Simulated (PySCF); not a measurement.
# C2H6Be, SMILES `C[Be]C`: electronic structure

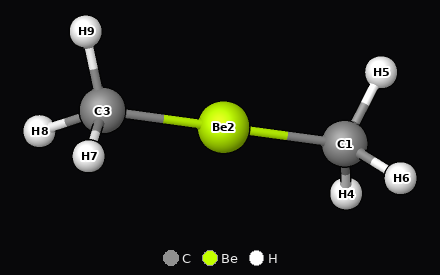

The molecule, with its atoms numbered as below. No frequency check shows the geometry to be a minimum.

Cartesian coordinates (Å):

```
C1       1.7249   -0.0002    0.0000
Be2      0.0000    0.0008    0.0000
C3      -1.7250   -0.0002    0.0000
H4       2.1701    0.7579    0.6455
H5       2.1701   -0.9381    0.3336
H6       2.1701    0.1801   -0.9792
H7      -2.1701    0.4684   -0.8785
H8      -2.1701    0.5265    0.8449
H9      -2.1701   -0.9950    0.0336
```

### 1. Bonding charge

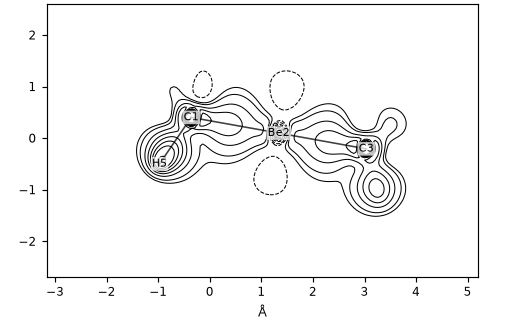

Deformation density (molecule less spherical, spin-averaged free atoms) in the plane of C1, Be2, C3 and H5; contours at ±0.05 to ±0.8 e/Å³; solid lines: gain, dashed lines: loss.

Method: PBE/def2-TZVP; geometry: GFN2-xTB; program: PySCF.

> How much density has each bond in this plane gained at its critical point, relative to the free atoms?

C1–H5: +0.60 e/Å³ at the bond critical point (bond length 1.09 Å, Mayer order 0.9). C1–Be2 and Be2–C3: +0.25 e/Å³ at the bond critical point (bond length 1.73 Å, Mayer order 1.1). In all, 1.8 electrons gather in the regions of gain relative to the promolecule.

> Where do the Hirshfeld charges lie?

The highest Hirshfeld charge is on Be2 (+0.38 e), the lowest on C1 and C3 (−0.27 e).

### 2. Bond critical points

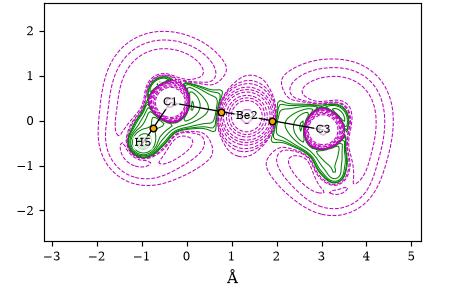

Negative Laplacian of the density (−∇²ρ) in the plane of C1, Be2, C3 and H5 (solid green lines positive, dashed magenta lines negative, contours at ±0.02 to ±8 a.u.), with bond paths and bond critical points (dots).

> At which bond critical points in this plane is charge locally concentrated, and at which depleted?

Concentrated (∇²ρ < 0): C1–H5 (−0.85 a.u.). Depleted (∇²ρ > 0): C1–Be2 and Be2–C3 (+0.27 a.u., H = −0.029). A positive Laplacian with negative H is typical of metal–ligand bonds.

> Where along C1–Be2 does the critical point lie?

1.15 Å from C1 and 0.58 Å from Be2.

### 3. Electrostatic potential

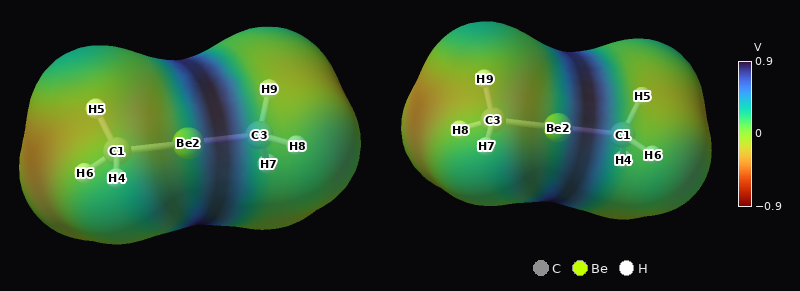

Electrostatic potential on the surface of electron density 0.001 a.u. (back view left, front view right).

> Where are the extremes of the potential on the surface?

Highest: 0.88 V, 1.8 Å from Be2, and at like points elsewhere. Further maxima include 0.29 V, 1.4 Å from H5, and at like points elsewhere. Lowest: −0.35 V, near H6 (1.80 Å), H5 (1.81 Å) and H4 (2.02 Å), over C1 (2.0 Å), and at like points elsewhere. The surface is sampled at points, so like sites can differ by a few per cent and only the strongest of them is named.

### 4. In an electric field

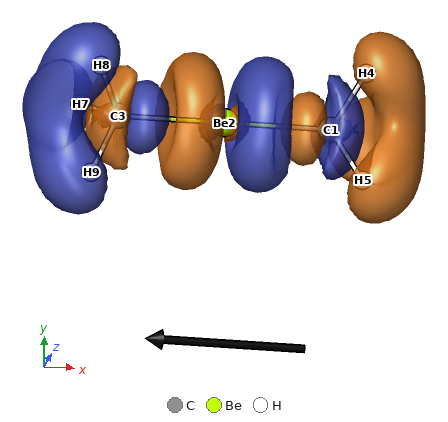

Change of the electron density in a uniform field of 0.21 V/Å along −x (arrow), surfaces at ±0.0015 e/Å³ (orange: gain, blue: loss).

Computed with PySCF, PBE/def2-TZVP, geometry: GFN2-xTB. A basis without diffuse functions makes polarisabilities too small.

The field was applied in both directions; the picture shows the one opposite to the script's first.

> How large is the response?

The induced dipole is 0.52 D (along the field); α along this axis, from the fields in both directions, is 51 bohr³ (7.5 Å³).

### 5. Removing or adding an electron

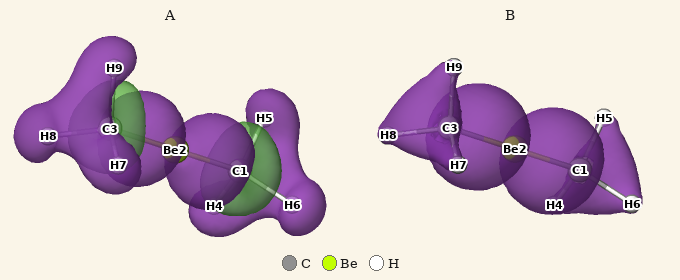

The Fukui function f⁻ from two separate SCF calculations and the density of the HOMO, at ±0.03 e/Å³ (purple positive, green negative).

> Which panel is which, and how good is the frozen-orbital picture?

A is f⁻ (it has negative regions), B the HOMO density. The HOMO lies on C1 and C3 (30 % each) and Be2 (20 %); f⁻ (Hirshfeld-condensed) is largest on Be2 (0.19) and C1 and C3 (0.17 each); the vertical ionisation energy is 10.16 eV. Relaxation shifts 27 % of the electron between atoms. The orbital energy is −6.78 eV.

The PySCF runs shown took 12 s, 27 s and 120 s on 1 thread of Intel(R) Xeon(R) Platinum 8259CL CPU @ 2.50GHz (Skylake/Cascade Lake) (shared host).
